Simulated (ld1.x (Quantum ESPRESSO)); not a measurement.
# Hf: generating and testing a PAW potential, part 2 of 2

Task: generate the file, and judge it by its errors in other configurations, its logarithmic derivatives, its ghosts and its cutoff.

ld1.x (Quantum ESPRESSO) 7.5; PBE, scalar-relativistic. Step numbers count through all parts.

**3. Testing the new file in other configurations**

Input file Hf.test.in:

```
 &input
   title='Hf', zed=72., rel=1, dft='PBE', iswitch=2,
   config='[Xe] 4f14 5d2.5 6s1.5 6p0'
 /
 &test
   file_pseudo='Hf.UPF', nconf=8,
   configts(1)='4f14 5s2 5p6 5d2.5 6s1.5 6p0',
   configts(2)='4f14 5s2 5p6 5d2 6s2 6p0',
   configts(3)='4f14 5s2 5p6 5d2 6s1 6p0',
   configts(4)='4f14 5s2 5p6 5d2 6s0 6p0',
   configts(5)='4f14 5s2 5p6 5d1 6s0 6p0',
   configts(6)='4f13 5s2 5p6 5d3 6s1 6p0',
   configts(7)='4f14 5s2 5p6 5d1 6s2 6p1',
   configts(8)='4f14 5s2 5p6 5d1 6s2 6p0'
 /
```

Run with:

```console
$ ld1.x < Hf.test.in > Hf.test.out
```

Hf.test.out, the pseudopotential blocks, each with the warnings that came before it:

```text
     ---------------------- Testing the pseudopotential ----------------------

     Hf
     scalar relativistic calculation

     atomic number is 72.00   valence charge is 26.00
     dft =SLA  PW   PBX  PBC   lsd =0 sic =0 latt =0  beta=0.20 tr2=1.0E-14
     mesh =1271 r(mesh) =  99.31870 xmin = -7.00 dx = 0.01250

     n l     nl             e AE (Ry)        e PS (Ry)    De AE-PS (Ry)
     4 3     4F   1(14.00)       -1.18260       -1.18257       -0.00003
     1 0     5S   1( 2.00)       -4.87017       -4.87014       -0.00003
     2 1     5P   1( 6.00)       -2.56361       -2.56359       -0.00002
     3 2     5D   1( 2.50)       -0.16888       -0.16887       -0.00001
     2 0     6S   1( 1.50)       -0.36016       -0.36016       -0.00000
     3 1     6P   1( 0.00)       -0.09728       -0.09728       -0.00000

     eps = 1.4E-15  iter = 19

     Etot =  -30156.350724 Ry,  -15078.175362 Ha, -410298.053655 eV
     Etotps = -1152.059351 Ry,    -576.029675 Ha,  -15674.565984 eV

     Ekin =    1079.068969 Ry,     539.534484 Ha,   14681.481245 eV
     Encl =   -2199.001422 Ry,   -1099.500711 Ha,  -29918.938528 eV
     Ehrt =     583.093673 Ry,     291.546836 Ha,    7933.393574 eV
     Ecxc =    -615.220570 Ry,    -307.610285 Ha,   -8370.502275 eV
     (Ecc =     -80.961477 Ry,     -40.480739 Ha,   -1101.537013 eV)

     ---------------------- End of pseudopotential test ----------------------

     ---------------------- Testing the pseudopotential ----------------------

     Hf
     scalar relativistic calculation

     atomic number is 72.00   valence charge is 26.00
     dft =SLA  PW   PBX  PBC   lsd =0 sic =0 latt =0  beta=0.20 tr2=1.0E-14
     mesh =1271 r(mesh) =  99.31870 xmin = -7.00 dx = 0.01250

     n l     nl             e AE (Ry)        e PS (Ry)    De AE-PS (Ry)
     4 3     4F   1(14.00)       -1.23733       -1.23699       -0.00034
     1 0     5S   1( 2.00)       -4.92555       -4.92533       -0.00022
     2 1     5P   1( 6.00)       -2.61460       -2.61417       -0.00044
     3 2     5D   1( 2.00)       -0.19761       -0.19745       -0.00016
     2 0     6S   1( 2.00)       -0.37544       -0.37557        0.00012
     3 1     6P   1( 0.00)       -0.10262       -0.10253       -0.00009

     eps = 7.0E-15  iter = 21

     Etot =  -30156.442974 Ry,  -15078.221487 Ha, -410299.308785 eV
     Etotps = -1152.151809 Ry,    -576.075905 Ha,  -15675.823946 eV
     dEtot_ae =      -0.092250 Ry
     dEtot_ps =      -0.092458 Ry,   Delta E=       0.000208 Ry

     Ekin =    1079.327904 Ry,     539.663952 Ha,   14685.004237 eV
     Encl =   -2198.124778 Ry,   -1099.062389 Ha,  -29907.011176 eV
     Ehrt =     581.801587 Ry,     290.900794 Ha,    7915.813852 eV
     Ecxc =    -615.156522 Ry,    -307.578261 Ha,   -8369.630859 eV
     (Ecc =     -80.961477 Ry,     -40.480739 Ha,   -1101.537013 eV)

     ---------------------- End of pseudopotential test ----------------------

     ---------------------- Testing the pseudopotential ----------------------

     Hf
     scalar relativistic calculation

     atomic number is 72.00   valence charge is 26.00
     dft =SLA  PW   PBX  PBC   lsd =0 sic =0 latt =0  beta=0.20 tr2=1.0E-14
     mesh =1271 r(mesh) =  99.31870 xmin = -7.00 dx = 0.01250

     n l     nl             e AE (Ry)        e PS (Ry)    De AE-PS (Ry)
     4 3     4F   1(14.00)       -1.74661       -1.74640       -0.00022
     1 0     5S   1( 2.00)       -5.43473       -5.43478        0.00005
     2 1     5P   1( 6.00)       -3.12470       -3.12479        0.00008
     3 2     5D   1( 2.00)       -0.67663       -0.67665        0.00002
     2 0     6S   1( 1.00)       -0.80664       -0.80660       -0.00004
     3 1     6P   1( 0.00)       -0.46737       -0.46739        0.00001

     eps = 2.6E-15  iter = 19

     Etot =  -30155.856735 Ry,  -15077.928367 Ha, -410291.332597 eV
     Etotps = -1151.565283 Ry,    -575.782641 Ha,  -15667.843847 eV
     dEtot_ae =       0.493989 Ry
     dEtot_ps =       0.494068 Ry,   Delta E=      -0.000079 Ry

     Ekin =    1078.667152 Ry,     539.333576 Ha,   14676.014250 eV
     Encl =   -2184.287713 Ry,   -1092.143856 Ha,  -29718.748315 eV
     Ehrt =     568.887472 Ry,     284.443736 Ha,    7740.108370 eV
     Ecxc =    -614.832194 Ry,    -307.416097 Ha,   -8365.218153 eV
     (Ecc =     -80.961477 Ry,     -40.480739 Ha,   -1101.537013 eV)

     ---------------------- End of pseudopotential test ----------------------

     ---------------------- Testing the pseudopotential ----------------------

     Hf
     scalar relativistic calculation

     atomic number is 72.00   valence charge is 26.00
     dft =SLA  PW   PBX  PBC   lsd =0 sic =0 latt =0  beta=0.20 tr2=1.0E-14
     mesh =1271 r(mesh) =  99.31870 xmin = -7.00 dx = 0.01250

     n l     nl             e AE (Ry)        e PS (Ry)    De AE-PS (Ry)
     4 3     4F   1(14.00)       -2.34532       -2.34453       -0.00080
     1 0     5S   1( 2.00)       -6.03295       -6.03310        0.00015
     2 1     5P   1( 6.00)       -3.72086       -3.72125        0.00038
     3 2     5D   1( 2.00)       -1.22774       -1.22780        0.00006
     2 0     6S   1( 0.00)       -1.28626       -1.28591       -0.00036
     3 1     6P   1( 0.00)       -0.88327       -0.88335        0.00008

     eps = 4.2E-15  iter = 16

     Etot =  -30154.814546 Ry,  -15077.407273 Ha, -410277.152887 eV
     Etotps = -1150.522949 Ry,    -575.261475 Ha,  -15653.662181 eV
     dEtot_ae =       1.536178 Ry
     dEtot_ps =       1.536401 Ry,   Delta E=      -0.000223 Ry

     Ekin =    1077.685423 Ry,     538.842712 Ha,   14662.657150 eV
     Encl =   -2168.022728 Ry,   -1084.011364 Ha,  -29497.451921 eV
     Ehrt =     554.296451 Ry,     277.148226 Ha,    7541.587412 eV
     Ecxc =    -614.482096 Ry,    -307.241048 Ha,   -8360.454822 eV
     (Ecc =     -80.961477 Ry,     -40.480739 Ha,   -1101.537013 eV)

     ---------------------- End of pseudopotential test ----------------------

     ---------------------- Testing the pseudopotential ----------------------

     Hf
     scalar relativistic calculation

     atomic number is 72.00   valence charge is 26.00
     dft =SLA  PW   PBX  PBC   lsd =0 sic =0 latt =0  beta=0.20 tr2=1.0E-14
     mesh =1271 r(mesh) =  99.31870 xmin = -7.00 dx = 0.01250

     n l     nl             e AE (Ry)        e PS (Ry)    De AE-PS (Ry)
     4 3     4F   1(14.00)       -3.24495       -3.24320       -0.00175
     1 0     5S   1( 2.00)       -6.92846       -6.92876        0.00031
     2 1     5P   1( 6.00)       -4.59441       -4.59490        0.00049
     3 2     5D   1( 1.00)       -1.99375       -1.99391        0.00016
     2 0     6S   1( 0.00)       -1.90796       -1.90753       -0.00044
     3 1     6P   1( 0.00)       -1.41859       -1.41866        0.00007

     eps = 1.9E-15  iter = 17

     Etot =  -30153.212710 Ry,  -15076.606355 Ha, -410255.358809 eV
     Etotps = -1148.920756 Ry,    -574.460378 Ha,  -15631.863233 eV
     dEtot_ae =       3.138013 Ry
     dEtot_ps =       3.138594 Ry,   Delta E=      -0.000581 Ry

     Ekin =    1076.427735 Ry,     538.213868 Ha,   14645.545432 eV
     Encl =   -2144.880612 Ry,   -1072.440306 Ha,  -29182.587398 eV
     Ehrt =     533.311232 Ry,     266.655616 Ha,    7256.068964 eV
     Ecxc =    -613.779111 Ry,    -306.889556 Ha,   -8350.890231 eV
     (Ecc =     -80.961477 Ry,     -40.480739 Ha,   -1101.537013 eV)

     ---------------------- End of pseudopotential test ----------------------

     Warning: n=1, l=0 expected 0 nodes, found 1
     Warning: n=2, l=1 expected 0 nodes, found 1
     Warning: n=3, l=2 expected 0 nodes, found 1
     Warning: n=4, l=3 expected 0 nodes, found 1
     ---------------------- Testing the pseudopotential ----------------------

     Hf
     scalar relativistic calculation

     atomic number is 72.00   valence charge is 26.00
     dft =SLA  PW   PBX  PBC   lsd =0 sic =0 latt =0  beta=0.20 tr2=1.0E-14
     mesh =1271 r(mesh) =  99.31870 xmin = -7.00 dx = 0.01250

     n l     nl             e AE (Ry)        e PS (Ry)    De AE-PS (Ry)
     4 3     4F   1(13.00)       -2.33515       -2.34250        0.00734  !
     1 0     5S   1( 2.00)       -5.74715       -5.74258       -0.00458
     2 1     5P   1( 6.00)       -3.36626       -3.36423       -0.00203
     3 2     5D   1( 3.00)       -0.77597       -0.77567       -0.00030
     2 0     6S   1( 1.00)       -0.84134       -0.84100       -0.00034
     3 1     6P   1( 0.00)       -0.48240       -0.48269        0.00029

     eps = 9.4E-15  iter = 29

     Etot =  -30154.542001 Ry,  -15077.271000 Ha, -410273.444726 eV
     Etotps = -1150.250633 Ry,    -575.125317 Ha,  -15649.957133 eV
     dEtot_ae =       1.808723 Ry
     dEtot_ps =       1.808717 Ry,   Delta E=       0.000006 Ry

     Ekin =    1072.416017 Ry,     536.208008 Ha,   14590.963225 eV
     Encl =   -2167.375064 Ry,   -1083.687532 Ha,  -29488.640008 eV
     Ehrt =     558.408550 Ry,     279.204275 Ha,    7597.535363 eV
     Ecxc =    -613.700136 Ry,    -306.850068 Ha,   -8349.815714 eV
     (Ecc =     -80.961477 Ry,     -40.480739 Ha,   -1101.537013 eV)

     ---------------------- End of pseudopotential test ----------------------

     ---------------------- Testing the pseudopotential ----------------------

     Hf
     scalar relativistic calculation

     atomic number is 72.00   valence charge is 26.00
     dft =SLA  PW   PBX  PBC   lsd =0 sic =0 latt =0  beta=0.20 tr2=1.0E-14
     mesh =1271 r(mesh) =  99.31870 xmin = -7.00 dx = 0.01250

     n l     nl             e AE (Ry)        e PS (Ry)    De AE-PS (Ry)
     4 3     4F   1(14.00)       -1.48948       -1.48848       -0.00100
     1 0     5S   1( 2.00)       -5.17840       -5.17813       -0.00027
     2 1     5P   1( 6.00)       -2.85514       -2.85447       -0.00067
     3 2     5D   1( 1.00)       -0.36520       -0.36495       -0.00025
     2 0     6S   1( 2.00)       -0.48190       -0.48222        0.00033
     3 1     6P   1( 1.00)       -0.16809       -0.16795       -0.00014

     eps = 1.9E-15  iter = 19

     Etot =  -30156.298773 Ry,  -15078.149386 Ha, -410297.346824 eV
     Etotps = -1152.007899 Ry,    -576.003950 Ha,  -15673.865949 eV
     dEtot_ae =       0.051951 Ry
     dEtot_ps =       0.051452 Ry,   Delta E=       0.000499 Ry

     Ekin =    1079.514409 Ry,     539.757204 Ha,   14687.541770 eV
     Encl =   -2192.368642 Ry,   -1096.184321 Ha,  -29828.694950 eV
     Ehrt =     575.741144 Ry,     287.870572 Ha,    7833.357323 eV
     Ecxc =    -614.894810 Ry,    -307.447405 Ha,   -8366.070092 eV
     (Ecc =     -80.961477 Ry,     -40.480739 Ha,   -1101.537013 eV)

     ---------------------- End of pseudopotential test ----------------------

     ---------------------- Testing the pseudopotential ----------------------

     Hf
     scalar relativistic calculation

     atomic number is 72.00   valence charge is 26.00
     dft =SLA  PW   PBX  PBC   lsd =0 sic =0 latt =0  beta=0.20 tr2=1.0E-14
     mesh =1271 r(mesh) =  99.31870 xmin = -7.00 dx = 0.01250

     n l     nl             e AE (Ry)        e PS (Ry)    De AE-PS (Ry)
     4 3     4F   1(14.00)       -1.92158       -1.91993       -0.00164
     1 0     5S   1( 2.00)       -5.60964       -5.60881       -0.00083
     2 1     5P   1( 6.00)       -3.28659       -3.28509       -0.00150
     3 2     5D   1( 1.00)       -0.78464       -0.78394       -0.00069
     2 0     6S   1( 2.00)       -0.87102       -0.87153        0.00051
     3 1     6P   1( 0.00)       -0.50801       -0.50751       -0.00050

     eps = 4.2E-15  iter = 17

     Etot =  -30155.965354 Ry,  -15077.982677 Ha, -410292.810441 eV
     Etotps = -1151.674638 Ry,    -575.837319 Ha,  -15669.331702 eV
     dEtot_ae =       0.385369 Ry
     dEtot_ps =       0.384713 Ry,   Delta E=       0.000656 Ry

     Ekin =    1079.277633 Ry,     539.638816 Ha,   14684.320266 eV
     Encl =   -2181.143508 Ry,   -1090.571754 Ha,  -29675.969232 eV
     Ehrt =     564.808297 Ry,     282.404148 Ha,    7684.608360 eV
     Ecxc =    -614.617059 Ry,    -307.308530 Ha,   -8362.291096 eV
     (Ecc =     -80.961477 Ry,     -40.480739 Ha,   -1101.537013 eV)

     ---------------------- End of pseudopotential test ----------------------
```

Excitation and ionisation energies from 4f14 5s2 5p6 5d2.5 6s1.5 6p0, with the error of the potential. A star marks tests that logged a warning.

```csv
valence configuration,charge,ΔE all-electron (eV),error AE − PS (meV)
4f14 5s2 5p6 5d2 6s2 6p0,0,-1.255,+2.8
4f14 5s2 5p6 5d2 6s1 6p0,+1,6.721,-1.1
4f14 5s2 5p6 5d2 6s0 6p0,+2,20.901,-3.0
4f14 5s2 5p6 5d1 6s0 6p0,+3,42.695,-7.9
4f13 5s2 5p6 5d3 6s1 6p0 *,+1,24.609,+0.1
4f14 5s2 5p6 5d1 6s2 6p1,0,0.707,+6.8
4f14 5s2 5p6 5d1 6s2 6p0,+1,5.243,+8.9
```

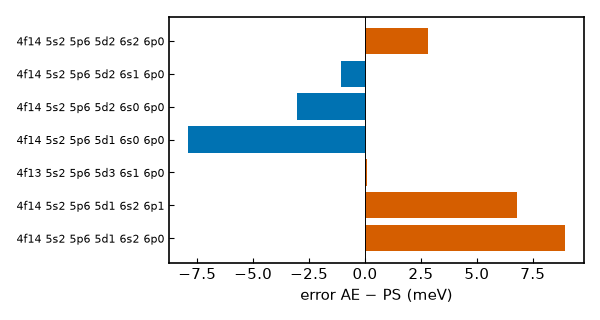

Error of the potential in each test configuration.

**4. Does it scatter like the atom?**

Taken from the files of the generation run. The phase is arctan(r·u′/u) with u = r·R, unwrapped, with energies in Ry. A pole is an energy at which the radial function vanishes at the test radius. The pseudo phase is shifted by a multiple of π to meet the all-electron one at the reference energy. Levels narrower than the energy grid can be missing from the poles. Left out: p, where the overlap operator is not positive , so their phases aren't trusted. The last column is the largest difference on the grid between −1 and +1 Ry.

```tsv
channel	radius (bohr)	reference (Ry)	poles AE	poles PS	window around the reference with phases within 0.05 rad (Ry)	largest difference near zero (rad)
s	2.26	-0.36	-4.71	-4.71	the whole range	0.002
d	2.26	-0.17	1.39	1.39	below 4.7	0.000
f	2.26	-1.18	-1.15	-1.15	the whole range	0.000
```

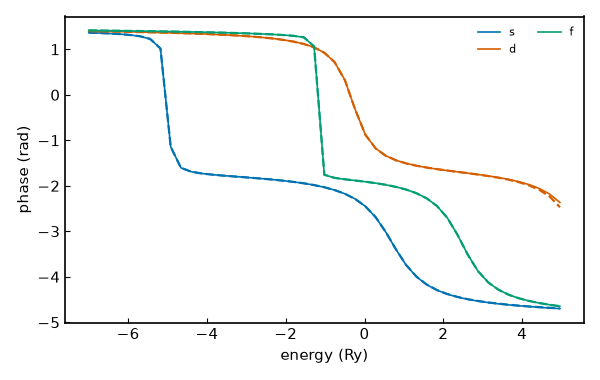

Phases by channel: all-electron solid, pseudo dashed.

**5. Plane-wave convergence, by spherical Bessel functions**

A separate test, outside the generator: the pseudo-atom's Hamiltonian at the reference potential is diagonalised in spherical Bessel functions j_l(qr) that vanish at 20 bohr, with q² up to the cutoff.

No cutoffs are read. The overlap operator is not positive in p (lowest eigenvalue -0.007), so the test is not defined there. The ghost test is not conclusive.

**6. What came out**

The summary covers parts 1 to 2.

| quantity | value |
| --- | --- |
| cutoffs | not determined |
| bound ghosts | not determined |
| largest test error (AE − PS) | +8.9 meV, for 4f14 5s2 5p6 5d1 6s2 6p0 |
| largest phase difference near zero energy, channels read | 0.002 rad |
| lowest eigenvalue of the overlap (Bessel basis) | -0.007 (p) |
| density cutoff estimated by the generator | 1306 Ry |

**Reading.** The overlap operator is not positive definite in p, so a plane-wave run would break down once the basis is large enough. By total energies transferability is good: the largest error is 8.9 meV on 5.2 eV, for 4f14 5s2 5p6 5d1 6s2 6p0. No cutoffs are read. Ghosts could not be judged. Near zero energy the phases of the channels with partial waves that could be evaluated agree within 0.002 rad. These are tests on the free atom; a crystal test is still owed.

Time and hardware: the calculation behind this took 2.8 s (wall time) on one thread of Arm Neoverse V2. The machine was shared with other jobs.
